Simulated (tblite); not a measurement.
## Run report: C5H13FS2Si, geometry relaxation (part 2 of 4)

C5H13FS2Si; GFN2-xTB geometry optimisation, gas phase (tblite 0.8.0). It belongs to a series of runs on one base structure; here: H on Si replaced by SCH3.

Geometry of the input (Å):
```
C  3.7871  0.0999  0.8174
S  2.0346  0.1420  1.3262
Si 0.8880  -0.2699  -0.3946
F  1.2857  -1.8136  -0.9528
C  -0.9469  -0.2778  -0.0799
C  -1.5983  -0.2201  -1.4805
C  -1.4708  -1.5083  0.5585
C  -1.4530  0.9479  0.6361
S  -1.0619  2.3980  -0.4041
H  3.7953  0.5190  -0.2099
H  4.1822  -0.9339  0.7403
H  4.4153  0.7382  1.4734
H  1.2283  0.7285  -1.4188
H  -1.2699  -1.1765  -1.9703
H  -1.0691  0.6134  -1.9907
H  -2.6888  -0.0916  -1.4135
H  -0.8113  -1.9841  1.2959
H  -1.8108  -2.2172  -0.2480
H  -2.4185  -1.2144  1.0954
H  -1.0599  1.0535  1.6688
H  -2.5711  0.8828  0.6747
H  -1.3968  3.6038  0.2760
```

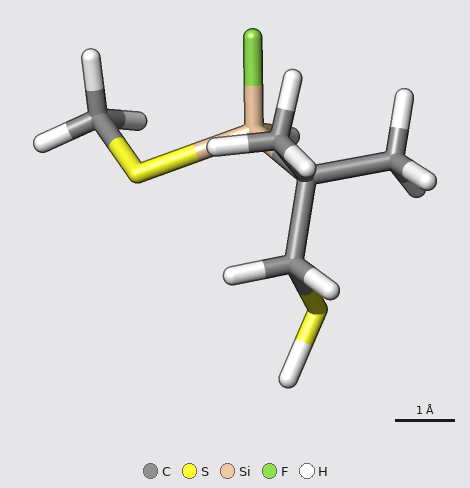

**Figure 1.** The geometry at step 40 of the log (stick view, seen at a tilt).

## Trajectory as extended XYZ, continued
```
22
Properties=species:S:1:pos:R:3:forces:R:3 step=20 energy=-826.32818
C     3.6839    0.0950    0.7736   -0.0380  -0.0050   0.0180
S     1.9823    0.1620    1.4149   -0.1600  -0.0150  -0.0460
Si    0.9160   -0.2458   -0.4033    0.0150  -0.0020   0.0960
F     1.3309   -1.7319   -0.8998   -0.0010   0.0050  -0.0350
C    -0.9876   -0.2519   -0.1996    0.1110   0.1050   0.1850
C    -1.6269   -0.2625   -1.5893    0.0760  -0.0220   0.1660
C    -1.4662   -1.4686    0.6138    0.0130  -0.0340  -0.0580
C    -1.4155    1.0010    0.5575   -0.0460   0.0860   0.0530
S    -0.9276    2.5404   -0.3121    0.1270  -0.1190  -0.1230
H     3.7143    0.5476   -0.2108    0.0560  -0.0240  -0.0070
H     4.0179   -0.9354    0.7427   -0.0500  -0.0710  -0.0890
H     4.3089    0.6512    1.4610   -0.0110   0.0760   0.0660
H     1.4588    0.6340   -1.4191   -0.0350  -0.0130  -0.1010
H    -1.3584   -1.1799   -2.1071    0.0630   0.0930  -0.1200
H    -1.2844    0.6016   -2.1564   -0.0620  -0.1270  -0.0850
H    -2.7109   -0.2229   -1.5191   -0.0790   0.0300   0.0570
H    -0.7441   -1.7615    1.3749   -0.0640   0.1240   0.0570
H    -1.6067   -2.3183   -0.0466    0.0400  -0.0810  -0.0500
H    -2.4224   -1.2632    1.1002    0.1010   0.0030  -0.0590
H    -0.9509    1.0319    1.5446    0.0030  -0.0350  -0.0160
H    -2.4999    1.0509    0.6646   -0.0580  -0.1040  -0.0050
H    -1.4220    3.3459    0.6144   -0.0030   0.1320   0.0980
22
Properties=species:S:1:pos:R:3:forces:R:3 step=24 energy=-826.35652
C     3.6414    0.0913    0.7769    0.0020  -0.0130   0.0150
S     1.9358    0.1671    1.4065    0.0020   0.0500   0.0500
Si    0.9233   -0.2499   -0.4225    0.0310   0.0220  -0.0560
F     1.3380   -1.7436   -0.8934    0.0070   0.0080  -0.0540
C    -0.9660   -0.2396   -0.2141   -0.0300  -0.0130  -0.0340
C    -1.6326   -0.2710   -1.5913   -0.0320  -0.0010  -0.0160
C    -1.4315   -1.4507    0.6119   -0.0130   0.0070   0.0000
C    -1.3998    1.0025    0.5552   -0.0420  -0.0200   0.0070
S    -0.8995    2.5580   -0.2762    0.0150  -0.0320   0.0230
H     3.6940    0.5501   -0.2046    0.0020   0.0100   0.0200
H     3.9491   -0.9475    0.7252    0.0180  -0.0060  -0.0080
H     4.2668    0.6379    1.4745   -0.0170  -0.0370   0.0320
H     1.4714    0.6238   -1.4398   -0.0180  -0.0200  -0.1110
H    -1.3523   -1.1693   -2.1375    0.0210  -0.0160   0.0620
H    -1.3395    0.5839   -2.1972    0.0130   0.0500   0.0860
H    -2.7178   -0.2569   -1.4917    0.0030  -0.0150   0.0350
H    -0.7396   -1.6755    1.4214    0.0150   0.0190   0.0030
H    -1.5275   -2.3303   -0.0189    0.0900  -0.0110   0.0030
H    -2.4025   -1.2442    1.0590   -0.0760  -0.0580  -0.0450
H    -0.9434    0.9920    1.5458   -0.0140   0.0810   0.0100
H    -2.4865    1.0221    0.6472   -0.0480   0.0520   0.0230
H    -1.3917    3.3690    0.6627    0.0680  -0.0570  -0.0460
22
Properties=species:S:1:pos:R:3:forces:R:3 step=28 energy=-826.37392
C     3.6223    0.0848    0.7850   -0.0290   0.0130   0.0270
S     1.9094    0.1863    1.4103    0.1300  -0.0390  -0.2470
Si    0.9351   -0.2415   -0.4448   -0.1840   0.0470  -0.0030
F     1.3431   -1.7411   -0.9148    0.0030   0.0910   0.0070
C    -0.9618   -0.2341   -0.2175   -0.0260  -0.0330   0.0790
C    -1.6399   -0.2735   -1.5870    0.0240   0.0310   0.0610
C    -1.4194   -1.4453    0.6104    0.0450  -0.0460   0.0130
C    -1.4098    1.0008    0.5602    0.0700   0.0030  -0.0300
S    -0.8745    2.5438   -0.2637   -0.0100   0.0440  -0.1030
H     3.6898    0.5553   -0.1923   -0.0210   0.0140   0.0960
H     3.9231   -0.9575    0.7126   -0.0450   0.0720   0.0640
H     4.2423    0.6191    1.4977    0.0250  -0.0790  -0.0070
H     1.4647    0.6084   -1.4996   -0.0270  -0.0670   0.0430
H    -1.3392   -1.1669   -2.1315   -0.0570   0.0270   0.0340
H    -1.3618    0.5920   -2.1847   -0.0320   0.0230   0.0340
H    -2.7232   -0.2768   -1.4630    0.0330  -0.0370  -0.0680
H    -0.7403   -1.6248    1.4435   -0.0720   0.0030   0.0190
H    -1.4528   -2.3414   -0.0065    0.0480   0.0400   0.0390
H    -2.4169   -1.2633    1.0164    0.0590  -0.1030  -0.0720
H    -0.9505    1.0047    1.5500   -0.0650  -0.0340   0.0180
H    -2.5002    1.0240    0.6494    0.0900   0.0430  -0.0130
H    -1.3497    3.3663    0.6692    0.0410  -0.0120   0.0090
22
Properties=species:S:1:pos:R:3:forces:R:3 step=32 energy=-826.40072
C     3.5855    0.0771    0.8003    0.1030   0.0070  -0.0380
S     1.8755    0.2121    1.3654   -0.1680   0.0420   0.0870
Si    0.9173   -0.2193   -0.4882    0.0670  -0.0320  -0.0130
F     1.3532   -1.7154   -0.9429   -0.0300  -0.0160   0.0090
C    -0.9619   -0.2287   -0.2153   -0.0130   0.0450  -0.0270
C    -1.6527   -0.2745   -1.5721   -0.0650  -0.0220  -0.0190
C    -1.3859   -1.4422    0.6138   -0.0070   0.0010   0.0180
C    -1.4049    1.0052    0.5589    0.0140   0.0680   0.0270
S    -0.8344    2.5397   -0.2607   -0.0690   0.0140  -0.0400
H     3.6749    0.5736   -0.1558    0.1100   0.0790  -0.0880
H     3.8592   -0.9659    0.7066    0.0100  -0.1030   0.0090
H     4.2068    0.5670    1.5384    0.0720   0.0130   0.0660
H     1.4558    0.5670   -1.5826   -0.0430   0.0660   0.0400
H    -1.3342   -1.1565   -2.1219    0.0010   0.0170  -0.0520
H    -1.4180    0.6082   -2.1629   -0.0100  -0.0160   0.0120
H    -2.7305   -0.3263   -1.4370   -0.0920   0.0130  -0.0470
H    -0.7563   -1.5286    1.4960   -0.0680  -0.0710   0.0940
H    -1.3047   -2.3556    0.0317    0.0500  -0.0200   0.0000
H    -2.4228   -1.3210    0.9278    0.0160  -0.1070   0.0240
H    -0.9700    1.0075    1.5583    0.0410  -0.0450   0.0220
H    -2.4941    1.0423    0.6426    0.0220   0.0410  -0.0730
H    -1.2680    3.3538    0.6988    0.0570   0.0290  -0.0100
22
Properties=species:S:1:pos:R:3:forces:R:3 step=36 energy=-826.41736
C     3.5935    0.0766    0.8039   -0.0810   0.0060   0.0460
S     1.8582    0.2318    1.3504    0.2290   0.0340  -0.0320
Si    0.9100   -0.2101   -0.5047   -0.0190  -0.0050   0.0480
F     1.3473   -1.7029   -0.9614   -0.0130  -0.0750   0.0120
C    -0.9689   -0.2244   -0.2054   -0.0110  -0.0780   0.0160
C    -1.6684   -0.2740   -1.5602   -0.0020  -0.0010  -0.0040
C    -1.3755   -1.4508    0.6190   -0.0200  -0.0090   0.0040
C    -1.4040    1.0164    0.5658   -0.0320  -0.0830  -0.0500
S    -0.8381    2.5339   -0.2854    0.0080   0.0040   0.0050
H     3.7074    0.5947   -0.1455    0.0660  -0.0830   0.1190
H     3.8430   -0.9781    0.7101   -0.0310   0.1140  -0.0460
H     4.2108    0.5415    1.5679   -0.0460  -0.0360  -0.0560
H     1.4255    0.5645   -1.6155   -0.0130   0.1030   0.0320
H    -1.3326   -1.1436   -2.1199   -0.0340   0.0050  -0.0300
H    -1.4360    0.6167   -2.1385   -0.0410   0.0090  -0.0360
H    -2.7483   -0.3370   -1.4361   -0.0220   0.0030  -0.0010
H    -0.7912   -1.5231    1.5334    0.0190   0.0090   0.0260
H    -1.2328   -2.3597    0.0415    0.0650  -0.0260  -0.0110
H    -2.4272   -1.3877    0.8927   -0.0560  -0.0010  -0.0030
H    -0.9792    1.0127    1.5716    0.0370   0.0320  -0.0780
H    -2.4923    1.0629    0.6290   -0.0450   0.0080   0.0220
H    -1.2116    3.3590    0.6865    0.0410   0.0670   0.0200
22
Properties=species:S:1:pos:R:3:forces:R:3 step=40 energy=-826.43013
C     3.5846    0.0758    0.8132    0.0950  -0.0130  -0.0140
S     1.8623    0.2579    1.3337   -0.1180   0.0580   0.0200
Si    0.9055   -0.2055   -0.5159   -0.0130  -0.0030   0.0030
F     1.3416   -1.7035   -0.9698   -0.0180   0.0280   0.0390
C    -0.9746   -0.2310   -0.2034   -0.0140   0.0180  -0.0470
C    -1.6843   -0.2768   -1.5556   -0.0010  -0.0210  -0.0260
C    -1.3652   -1.4605    0.6264   -0.0080   0.0300  -0.0440
C    -1.4067    1.0149    0.5603   -0.0280   0.0200  -0.0210
S    -0.8334    2.5343   -0.2927    0.0050  -0.0050   0.0290
H     3.7385    0.6010   -0.1204    0.0330   0.0380  -0.0660
H     3.8123   -0.9765    0.7005    0.0310  -0.0830  -0.0330
H     4.2009    0.5121    1.5888    0.0490   0.0090   0.0750
H     1.4045    0.5770   -1.6345   -0.0280   0.0260   0.0980
H    -1.3397   -1.1329   -2.1297   -0.0370  -0.0290  -0.0200
H    -1.4708    0.6220   -2.1309   -0.0140  -0.0030   0.0190
H    -2.7646   -0.3544   -1.4319    0.0270  -0.0090   0.0370
H    -0.8170   -1.4962    1.5671    0.0000   0.0280  -0.0410
H    -1.1486   -2.3647    0.0625   -0.0110  -0.0220   0.0420
H    -2.4312   -1.4394    0.8544    0.0130  -0.0190  -0.0290
H    -0.9773    1.0162    1.5631    0.0120   0.0300  -0.0420
H    -2.4947    1.0775    0.6204   -0.0240  -0.0460   0.0450
H    -1.1524    3.3719    0.6936    0.0480  -0.0310  -0.0230
22
Properties=species:S:1:pos:R:3:forces:R:3 step=44 energy=-826.43986
C     3.5943    0.0733    0.8196   -0.0300   0.0010  -0.0110
S     1.8581    0.2960    1.3177    0.0910   0.0050   0.0150
Si    0.8939   -0.2002   -0.5185   -0.0090   0.0400   0.0230
F     1.3316   -1.6979   -0.9658    0.0090   0.0160   0.0260
C    -0.9856   -0.2354   -0.2100   -0.0070   0.0300  -0.0130
C    -1.7005   -0.2836   -1.5582   -0.0320  -0.0040  -0.0140
C    -1.3589   -1.4673    0.6251    0.0120   0.0210  -0.0230
C    -1.4159    1.0166    0.5476    0.0110   0.0100   0.0290
S    -0.8283    2.5332   -0.3007   -0.0240  -0.0020  -0.0660
H     3.7789    0.6119   -0.1043   -0.0010   0.0090   0.0310
H     3.7925   -0.9856    0.6850    0.0100   0.0320   0.0240
H     4.2037    0.4823    1.6200   -0.0150  -0.0650  -0.0360
H     1.3803    0.6006   -1.6235    0.0110   0.0280  -0.0060
H    -1.3590   -1.1313   -2.1463    0.0080  -0.0140  -0.0030
H    -1.5069    0.6269   -2.1215    0.0180  -0.0190  -0.0200
H    -2.7772   -0.3725   -1.4238   -0.0370  -0.0180   0.0410
H    -0.8432   -1.4660    1.5845   -0.0070   0.0570  -0.0130
H    -1.0761   -2.3731    0.0935   -0.0460  -0.0060  -0.0140
H    -2.4320   -1.4954    0.8137    0.0130   0.0100  -0.0290
H    -0.9706    1.0278    1.5409   -0.0050  -0.0220   0.0600
H    -2.5027    1.0841    0.6245   -0.0040  -0.0440   0.0040
H    -1.0868    3.3750    0.6996    0.0330  -0.0640  -0.0060
22
Properties=species:S:1:pos:R:3:forces:R:3 step=48 energy=-826.44514
C     3.5958    0.0707    0.8203    0.0320  -0.0040   0.0090
S     1.8674    0.3185    1.3122   -0.0560  -0.0020   0.0180
Si    0.8882   -0.1867   -0.5166    0.0430   0.0320  -0.0070
F     1.3284   -1.6865   -0.9577    0.0170   0.0410   0.0250
C    -0.9905   -0.2316   -0.2150    0.0260  -0.0420   0.0180
C    -1.7131   -0.2876   -1.5592    0.0120   0.0120   0.0300
C    -1.3532   -1.4659    0.6182   -0.0320  -0.0340   0.0280
C    -1.4201    1.0182    0.5483    0.0000  -0.0480  -0.0140
S    -0.8327    2.5268   -0.3185   -0.0810  -0.0430   0.0250
H     3.7998    0.6217   -0.0910    0.0040   0.0010   0.0010
H     3.7840   -0.9877    0.6798   -0.0160  -0.0270  -0.0370
H     4.2031    0.4517    1.6335    0.0380   0.0040   0.0090
H     1.3669    0.6175   -1.6224    0.0240   0.0140  -0.0170
H    -1.3676   -1.1324   -2.1518   -0.0190   0.0150   0.0430
H    -1.5240    0.6246   -2.1210   -0.0410  -0.0200  -0.0380
H    -2.7877   -0.3869   -1.4059    0.0120   0.0080  -0.0340
H    -0.8594   -1.4337    1.5886   -0.0190  -0.0100  -0.0130
H    -1.0459   -2.3770    0.1064   -0.0010   0.0680  -0.0010
H    -2.4300   -1.5205    0.7806    0.0120   0.0440   0.0040
H    -0.9725    1.0303    1.5431   -0.0130  -0.0070  -0.0360
H    -2.5081    1.0730    0.6302    0.0210   0.0240  -0.0050
H    -1.0391    3.3627    0.6972    0.0360  -0.0260  -0.0080
22
Properties=species:S:1:pos:R:3:forces:R:3 step=52 energy=-826.44991
C     3.6019    0.0672    0.8228   -0.0080  -0.0010   0.0160
S     1.8718    0.3347    1.3160    0.0320  -0.0070  -0.0110
Si    0.8912   -0.1679   -0.5135   -0.0400   0.0130  -0.0180
F     1.3322   -1.6698   -0.9417    0.0470   0.0140  -0.0040
C    -0.9907   -0.2353   -0.2178   -0.0180   0.0450  -0.0150
C    -1.7222   -0.2899   -1.5573    0.0110  -0.0170  -0.0280
C    -1.3545   -1.4660    0.6173    0.0130   0.0290  -0.0120
C    -1.4236    1.0098    0.5453   -0.0280   0.0350   0.0070
S    -0.8568    2.5144   -0.3324   -0.0070   0.0400  -0.0210
H     3.8167    0.6288   -0.0806   -0.0160  -0.0150   0.0200
H     3.7759   -0.9926    0.6675   -0.0340   0.0120  -0.0290
H     4.2145    0.4289    1.6416    0.0090  -0.0050   0.0010
H     1.3679    0.6389   -1.6191    0.0180  -0.0050  -0.0060
H    -1.3795   -1.1342   -2.1486    0.0130  -0.0520  -0.0010
H    -1.5441    0.6169   -2.1318   -0.0050   0.0050   0.0170
H    -2.7965   -0.3944   -1.4030    0.0240   0.0180   0.0090
H    -0.8726   -1.4143    1.5914   -0.0140  -0.0630   0.0260
H    -1.0300   -2.3717    0.1117    0.0060  -0.0210   0.0100
H    -2.4325   -1.5256    0.7628   -0.0040   0.0230   0.0220
H    -0.9723    1.0286    1.5366    0.0170  -0.0050   0.0070
H    -2.5090    1.0698    0.6333   -0.0490  -0.0380   0.0080
H    -0.9982    3.3431    0.6985    0.0310  -0.0050   0.0040
22
Properties=species:S:1:pos:R:3:forces:R:3 step=56 energy=-826.45368
C     3.6090    0.0632    0.8276   -0.0180  -0.0040  -0.0250
S     1.8814    0.3486    1.3166   -0.0290   0.0210  -0.0060
Si    0.8879   -0.1464   -0.5128    0.0340  -0.0110   0.0170
F     1.3470   -1.6470   -0.9290    0.0280   0.0180  -0.0210
C    -0.9937   -0.2302   -0.2200    0.0060  -0.0280   0.0260
C    -1.7253   -0.2951   -1.5590   -0.0070  -0.0070   0.0170
C    -1.3553   -1.4624    0.6139   -0.0020  -0.0320   0.0350
C    -1.4362    1.0094    0.5455   -0.0070   0.0080  -0.0210
S    -0.8860    2.5089   -0.3514   -0.0240   0.0350   0.0170
H     3.8322    0.6330   -0.0676   -0.0040   0.0220  -0.0080
H     3.7627   -0.9957    0.6489   -0.0080  -0.0020   0.0120
H     4.2283    0.4054    1.6506   -0.0250  -0.0400  -0.0120
H     1.3680    0.6581   -1.6190    0.0030  -0.0070  -0.0010
H    -1.3861   -1.1474   -2.1426    0.0070   0.0100   0.0030
H    -1.5597    0.6106   -2.1384    0.0530  -0.0110  -0.0080
H    -2.7973   -0.3951   -1.3941   -0.0270  -0.0220  -0.0080
H    -0.8897   -1.4158    1.5973    0.0110  -0.0100  -0.0150
H    -1.0184   -2.3688    0.1157   -0.0300   0.0060   0.0030
H    -2.4355   -1.5238    0.7501    0.0260  -0.0060  -0.0060
H    -0.9731    1.0298    1.5325   -0.0230   0.0320  -0.0330
H    -2.5231    1.0526    0.6414    0.0030  -0.0020   0.0140
H    -0.9478    3.3274    0.6931    0.0310   0.0320   0.0200
22
Properties=species:S:1:pos:R:3:forces:R:3 step=60 energy=-826.45757
C     3.6028    0.0590    0.8266   -0.0090  -0.0020  -0.0020
S     1.8781    0.3679    1.3119    0.0030   0.0320   0.0350
Si    0.8896   -0.1321   -0.5156   -0.0420   0.0000  -0.0210
F     1.3741   -1.6239   -0.9321    0.0040  -0.0130  -0.0120
C    -0.9946   -0.2307   -0.2156    0.0100   0.0180  -0.0410
C    -1.7293   -0.3026   -1.5547    0.0200  -0.0030   0.0040
C    -1.3518   -1.4657    0.6197    0.0170   0.0450  -0.0410
C    -1.4487    1.0131    0.5397    0.0250  -0.0340   0.0170
S    -0.9148    2.5200   -0.3600   -0.0390   0.0200   0.0670
H     3.8391    0.6430   -0.0559    0.0040  -0.0030  -0.0120
H     3.7400   -0.9996    0.6346   -0.0230  -0.0070  -0.0270
H     4.2275    0.3714    1.6571   -0.0360  -0.0050   0.0060
H     1.3695    0.6657   -1.6287   -0.0230   0.0020   0.0260
H    -1.3860   -1.1563   -2.1347   -0.0140   0.0100   0.0060
H    -1.5576    0.6012   -2.1388    0.0040  -0.0550   0.0290
H    -2.8039   -0.4046   -1.3905    0.0720   0.0040  -0.0230
H    -0.8992   -1.4206    1.6087    0.0180   0.0180  -0.0210
H    -1.0055   -2.3683    0.1217   -0.0200  -0.0040   0.0040
H    -2.4325   -1.5286    0.7363   -0.0200  -0.0380   0.0400
H    -0.9808    1.0421    1.5218    0.0050   0.0430   0.0410
H    -2.5355    1.0406    0.6485    0.0240   0.0200  -0.0340
H    -0.8909    3.3283    0.6992    0.0190  -0.0470  -0.0410
```

Time and hardware: the GFN2-xTB geometry optimisation behind this (22 atoms in its input) needed 2.7 s of wall time on one thread of Arm Neoverse N1, with a peak memory of 0.18 GiB. The host was shared with other jobs, which can slow a run.
